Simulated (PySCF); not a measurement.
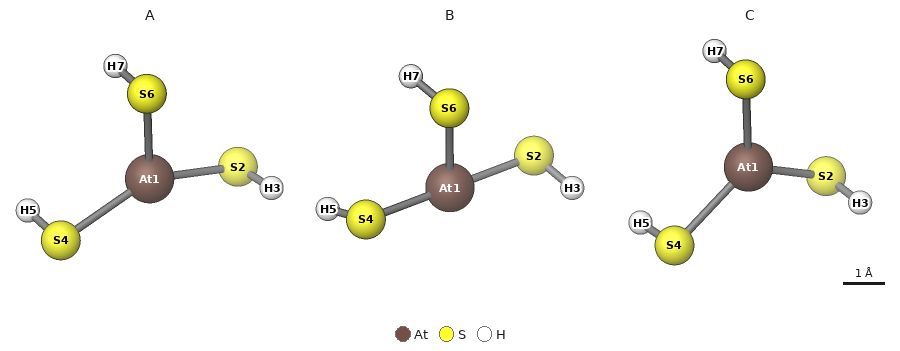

3 geometries from one relaxation of H3S3At, in shuffled order. Style: ball-and-stick. Shown from a free direction.

Theory: PySCF 2.14.0, RKS PBE, At def2-SVP with ECP60, S def2-SVP, H def2-SVP; non-relativistic Hamiltonian with scalar-relativistic core potentials; density fitting. 

Put them in the order of the run, from the start to the converged end.

B, A, C. They are steps 0, 7, 20, at +1.353 eV, +0.117 eV relative to the last. The energy falls by 1.353 eV in 20 geometry steps. Largest force component: 3.2 eV/Å at the start, 0.0096 eV/Å at the end. The atom that moves furthest after the best rigid fit is S6 (0.90 Å). By element the largest moves are S 0.90 Å, At 0.67 Å, H 0.65 Å. Among the contacts that change: At1–S2 2.451 → 2.681 Å, S2–H3 1.341 → 1.365 Å. Among the angles between lasting bonds that change: S2–At1–S4 180.0° → 119.7°, S4–At1–S6 90.0° → 120.6°, S2–At1–S6 90.0° → 119.7°.

The PySCF run behind this (7 atoms in its input) took 1.9 min on 2 threads of Arm Neoverse N1. The host was shared with other jobs.
